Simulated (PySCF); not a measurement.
**S2F2: polarizability calculation**

The run: polarizability calculation of S2F2 (Thio-thionyl fluoride), SMILES FS(F)=S. Method and program: PBE/pc-2, RKS (PySCF 2.14.0).

The run did not end well. The geometry comes from this level: GFN2-xTB.

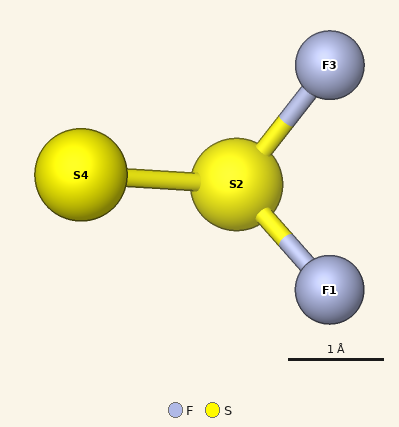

*The input geometry (ball-and-stick view, seen on its broad side; atoms are numbered from 1 in the order of the input).*

Outcome

| quantity | value |
| --- | --- |
| outcome | stopped at the time limit |
| basis functions | 128 |
| hardware | 1 thread of Intel Xeon @ 2.70GHz, 189 GiB of memory available, shared host |
| wall time | 2.2 min |
| peak memory | 0.8 GiB |

The run was cut off by its time limit, so the output is incomplete.

The input (run.py)
```python
# Thio-thionyl fluoride
import numpy
from pyscf import gto, dft
from pyscf.prop.polarizability import rks

molecule = gto.M(
    atom='mol.xyz',
    charge=0,
    max_memory=1860,
    basis='pc-2',
    verbose=3,
)

myscf = dft.RKS(molecule)
myscf.xc = 'pbe'
myscf.grids.level = 4
myscf.conv_tol = 1e-10
myscf.kernel()
if not myscf.converged:
    myscf = myscf.newton().run(myscf.mo_coeff, myscf.mo_occ)

energy = myscf.e_tot
print('E(%s) = %.9f' % ('PBE', energy))
pol = rks.Polarizability(myscf)
alpha = pol.polarizability()
print('isotropic polarizability %.4f bohr^3' % (numpy.trace(alpha) / 3))
alpha_w = pol.polarizability_with_freq(freq=0.0774)
```

File mol.xyz
```
4

F      0.766610     0.341640     1.237090
S     -0.514710    -0.073220     0.231030
F      0.333030    -1.428520    -0.291570
S     -0.584940     1.160090    -1.176550
```

Command:
```bash
OMP_NUM_THREADS=1 python run.py
```

The program's output
```
converged SCF energy = -995.673306052486
E(PBE) = -995.673306052
isotropic polarizability 37.8583 bohr^3
```
